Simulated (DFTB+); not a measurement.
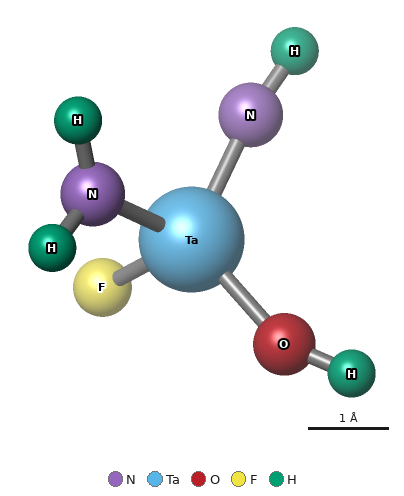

*The input geometry (ball-and-stick view, seen at a tilt). Sticks mark near contacts.*

Run report: TaN₂H₄OF, geometry relaxation

- system: TaN₂H₄OF
- method: GFN2-xTB, R-SCC, dispersion built in (DFTB+ 25.1)

The geometry comes from this level: GFN2-xTB.

**Output**
```
|  DFTB+ development version (commit: a23bfb2)

Reading input file 'dftb_in.hsd'
Parser version: 14

--------------------------------------------------------------------------------

Processed input in HSD format written to 'dftb_pin.hsd'

Starting initialization...
--------------------------------------------------------------------------------
OpenMP threads:              1
Chosen random seed:          957344041
Current stacksize:           unlimited
Mode:                        Geometry optimisation relaxation
Self consistent charges:     Yes
SCC-tolerance:                 0.100000E-04
Max. scc iterations:                    100
Shell resolved Hubbard:      Yes
Spin polarisation:           No
Nr. of up electrons:            16.000000
Nr. of down electrons:          16.000000
Periodic boundaries:         No
Electronic solver:           Relatively robust
Mixer:                       Broyden mixer
Mixing parameter:                  0.200000
Nr. of chrg. vec. in memory:            100
Max. SCC-cycles:                        100
Max. nr. of geometry steps:             100
tblite library version:      0.3.0
-> parametrization:          GFN2-xTB
-> repulsion:                Yes
-> dispersion:               Yes
-> halogen bonding:          No
-> electrostatics:           Yes
   -> isotropic:             Yes
   -> anisotropic:           Yes
   -> third-order:           Yes
Electronic temperature:              0.950045E-03 H      0.258520E-01 eV
Initial charges:             Set automatically (system chrg:   0.000E+00)
Included shells:             N:  s, p
                            Ta:  d, s, p
                             O:  s, p
                             F:  s, p
                             H:  s
Extra options:
                             Mulliken analysis
                             Force calculation
Force type                   original

--------------------------------------------------------------------------------

***  Geometry step: 0

 iSCC Total electronic   Diff electronic      SCC error
    1   -0.18227647E+02    0.00000000E+00    0.23986138E+01
    2   -0.18696493E+02   -0.18227647E+02    0.13089310E+01
    3   -0.18747844E+02   -0.46884615E+00    0.11791352E+01
    4   -0.18726894E+02   -0.51350743E-01    0.64306327E+00
    5   -0.18748883E+02    0.20949994E-01    0.37069328E+00
    6   -0.18753141E+02   -0.21989118E-01    0.32712489E+00
    7   -0.18756724E+02   -0.42581359E-02    0.25702378E+00
    8   -0.18767656E+02   -0.35825109E-02    0.96588321E-01
    9   -0.18768318E+02   -0.10932138E-01    0.43309130E-01
   10   -0.18768118E+02   -0.66201589E-03    0.53560999E-01
   11   -0.18768282E+02    0.19987382E-03    0.73112855E-02
   12   -0.18768308E+02   -0.16395444E-03    0.66424470E-02
   13   -0.18768338E+02   -0.25285986E-04    0.33046338E-02
   14   -0.18768343E+02   -0.30497397E-04    0.14543258E-02
   15   -0.18768347E+02   -0.48633668E-05    0.29281464E-03
   16   -0.18768347E+02   -0.43036284E-05    0.11878777E-03
   17   -0.18768346E+02    0.40450129E-06    0.13221157E-03
   18   -0.18768346E+02    0.84310954E-06    0.43874229E-05

Total Energy:                      -18.6582288456 H         -507.7162 eV
Extrapolated to 0K:                -18.6582288456 H         -507.7162 eV
Total Mermin free energy:          -18.6582288456 H         -507.7162 eV
Force related energy:              -18.6582288456 H         -507.7162 eV

total energy  -1.8658229E+01 H       energy change -1.8658229E+01 H
gradient norm  6.9479480E-04 H/a0    max. gradient  2.6917490E-04 H/a0
step length    0.0000000E+00 a0      max. step      0.0000000E+00 a0

Geometry converged

--------------------------------------------------------------------------------
--------------------------------------------------------------------------------
--------------------------------------------------------------------------------
Missing                                +       0.01 (100.0%)       0.01 (100.0%)
Total                                  =       0.01 (100.0%)       0.01 (100.0%)
--------------------------------------------------------------------------------
```

**File detailed.out**
```
Fermi distribution function

Geometry optimization step: 0

********************************************************************************
 iSCC Total electronic   Diff electronic      SCC error
   18   -0.18768346E+02    0.84310954E-06    0.43874229E-05
********************************************************************************

 Total charge:    -0.00000000

 Atomic gross charges (e)
 Atom           Charge
    1      -0.47037703
    2       1.02413632
    3      -0.44849758
    4      -0.58605097
    5      -0.41648123
    6       0.20908435
    7       0.19406809
    8       0.18118520
    9       0.31293286

Nr. of electrons (up):     32.00000000
Atom populations (up)
 Atom       Population
    1       5.47037703
    2       3.97586368
    3       5.44849758
    4       6.58605097
    5       7.41648123
    6       0.79091565
    7       0.80593191
    8       0.81881480
    9       0.68706714

l-shell populations (up)
 Atom Sh.   l       Population
    1   1   0       1.33662550
    1   2   1       4.13375153
    2   1   2       1.95516748
    2   2   0       1.10333852
    2   3   1       0.91735768
    3   1   0       1.29412882
    3   2   1       4.15436876
    4   1   0       1.66085344
    4   2   1       4.92519753
    5   1   0       1.72394171
    5   2   1       5.69253952
    6   1   0       0.79091565
    7   1   0       0.80593191
    8   1   0       0.81881480
    9   1   0       0.68706714

Orbital populations (up)
 Atom Sh.   l   m       Population  Label
    1   1   0   0       1.33662550  s
    1   2   1  -1       1.34438306  p_y
    1   2   1   0       1.31260739  p_z
    1   2   1   1       1.47676107  p_x
    2   1   2  -2       0.44300201  d_xy
    2   1   2  -1       0.35561031  d_yz
    2   1   2   0       0.36065892  d_z2
    2   1   2   1       0.38368059  d_xz
    2   1   2   2       0.41221565  d_x2-y2
    2   2   0   0       1.10333852  s
    2   3   1  -1       0.28005015  p_y
    2   3   1   0       0.33202019  p_z
    2   3   1   1       0.30528734  p_x
    3   1   0   0       1.29412882  s
    3   2   1  -1       1.24872421  p_y
    3   2   1   0       1.45395739  p_z
    3   2   1   1       1.45168716  p_x
    4   1   0   0       1.66085344  s
    4   2   1  -1       1.81819893  p_y
    4   2   1   0       1.75928625  p_z
    4   2   1   1       1.34771234  p_x
    5   1   0   0       1.72394171  s
    5   2   1  -1       1.91987403  p_y
    5   2   1   0       1.85719825  p_z
    5   2   1   1       1.91546724  p_x
    6   1   0   0       0.79091565  s
    7   1   0   0       0.80593191  s
    8   1   0   0       0.81881480  s
    9   1   0   0       0.68706714  s

Fermi level:                        -0.3064565356 H           -8.3391 eV
Band energy:                       -16.3947086731 H         -446.1227 eV
TS:                                  0.0000000000 H            0.0000 eV
Band free energy (E-TS):           -16.3947086731 H         -446.1227 eV
Extrapolated E(0K):                -16.3947086731 H         -446.1227 eV
Input / Output electrons (q):     32.0000000000     32.0000000000

Energy H0:                         -18.8675688145 H         -513.4127 eV
Energy SCC:                          0.0992232486 H            2.7000 eV
Total Electronic energy:           -18.7683455659 H         -510.7127 eV
Repulsive energy:                    0.1146354577 H            3.1194 eV
Total energy:                      -18.6582288456 H         -507.7162 eV
Extrapolated to 0:                 -18.6582288456 H         -507.7162 eV
Total Mermin free energy:          -18.6582288456 H         -507.7162 eV
Force related energy:              -18.6582288456 H         -507.7162 eV

Non-constrained calculation

SCC converged

Full geometry written in geo_end.{xyz|gen}

Total Forces
    1      0.000046842979     -0.000224848460      0.000222489627
    2     -0.000143357580     -0.000070371827      0.000106133143
    3      0.000061694971     -0.000135847652     -0.000022052779
    4      0.000269174900      0.000101144499     -0.000127944993
    5     -0.000009198893      0.000021151915     -0.000020967727
    6      0.000053227224      0.000262036456     -0.000267013759
    7     -0.000098694183      0.000074525132      0.000076792420
    8      0.000018863353      0.000045851169     -0.000051269248
    9     -0.000198552770     -0.000073641232      0.000083833317

Maximal derivative component:        0.269175E-03 au

Dipole moment:   -1.06842622   -1.34695589   -0.26836439 au
Dipole moment:   -2.71566878   -3.42362066   -0.68211428 Debye

Geometry converged
```

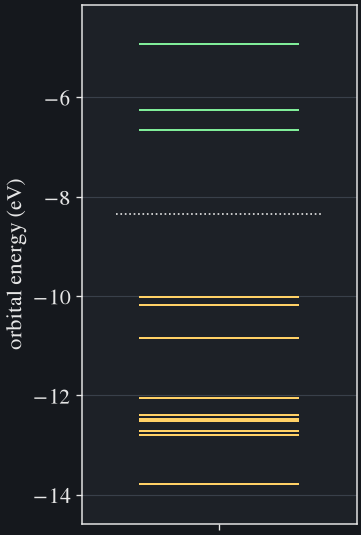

*Orbital energies near the frontier; the dotted line parts filled from empty levels, and levels within 0.02 eV of each other stand side by side.*

Highest filled −10.03 eV, lowest empty −6.65 eV, 3.38 eV apart.

This output came from the following input.

**Input file (dftb_in.hsd)**
```
Geometry {
  TypeNames {
    "N" "Ta" "O" "F" "H"
  }
  TypesAndCoordinates [Angstrom] {
    1 0.549540 1.438370 -0.897280
    2 -0.133060 0.355690 0.355460
    1 0.884360 -1.328460 0.037410
    3 -1.953550 0.056070 0.275070
    4 0.432260 1.010880 2.075100
    5 0.787970 2.097600 -1.623340
    5 1.604810 -1.540370 -0.643070
    5 0.658790 -2.193390 0.522080
    5 -2.831120 0.103630 -0.101410
  }
}
Driver = GeometryOptimisation {
  Optimiser = LBFGS {}
  MaxSteps = 100
  Convergence {
    GradElem = 0.001
  }
  AppendGeometries = Yes
}
Hamiltonian = xTB {
  Method = "GFN2-xTB"
  Charge = 0
}
Analysis {
  PrintForces = Yes
}
Options {
  WriteResultsTag = Yes
}
ParserOptions {
  ParserVersion = 14
}
```

Launched with:
```bash
dftb+ > output.log
```

**Summary**

```csv
quantity,value
outcome,converged
total energy,−18.658229 hartree
basis functions,29
largest force,0.019 eV/Å
HOMO,−10.03 eV
LUMO,−6.65 eV
dipole moment,4.42 D
hardware,"1 thread of Intel Xeon (Granite Rapids), 144 GiB of memory available, shared host"
peak memory,0.071 GiB
```

Settings chosen away from the usual ones: optimiser.

Run time: the DFTB+ run behind this (9 atoms in its input) needed 0.04 s on one thread of Intel Xeon 6975P-C (Granite Rapids). The machine was shared with other jobs.
